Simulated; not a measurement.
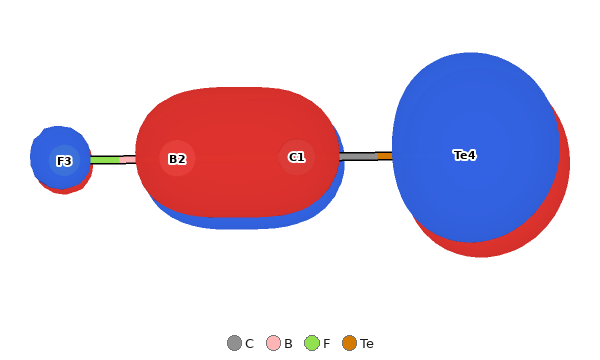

Figure. CBFTe (SMILES FB=C=[Te]) (triplet). The HOMO (α) at ±0.15 Å⁻³ᐟ² (blue and red are the two phases), seen from one side.

Geometry: PBE-D3(BJ)/def2-SVP; core potentials replace the inner electrons of Te.

The calculation used isolated molecule in a Gaussian basis; Kohn-Sham density functional theory, functional PBE0.

The calculation's input:

```
crystal:
  periodic: [false, false, false]
  atoms:
    - {symbol: C, position_ang: [0.000000, 0.000000, -0.529404]}
    - {symbol: B, position_ang: [0.000000, 0.000000, 0.849946]}
    - {symbol: F, position_ang: [0.000000, 0.000000, 2.150866]}
    - {symbol: Te, position_ang: [0.000000, 0.000000, -2.471407]}
basis:
  gaussian:
    orbitals: def2-TZVPD
magnetization:
  spin_polarized: true
  initial_magnetization: 2
hamiltonian:
  xc: {name: PBE0}
output:
  forces: true
  orbitals: {seedname: orbitals}
```

Run with:

```sh
dft run input.yaml --threads 1 --pin off --max-ram 2610MiB --events-out events.jsonl --progress --plain --runs-dir runs
```

Where does this orbital lie, and at what energy?

Its weight (Hirshfeld) is mainly on Te4 (about 55 %), C1 (about 25 %) and B2 (about 20 %). It is one of a degenerate set, so its orientation is arbitrary. Its energy is −6.24 eV.

Timing: the run behind this (4 atoms in its input) took 14 s on one thread of Arm Neoverse V1. The host was shared, so the time is rough. The program was a development build.
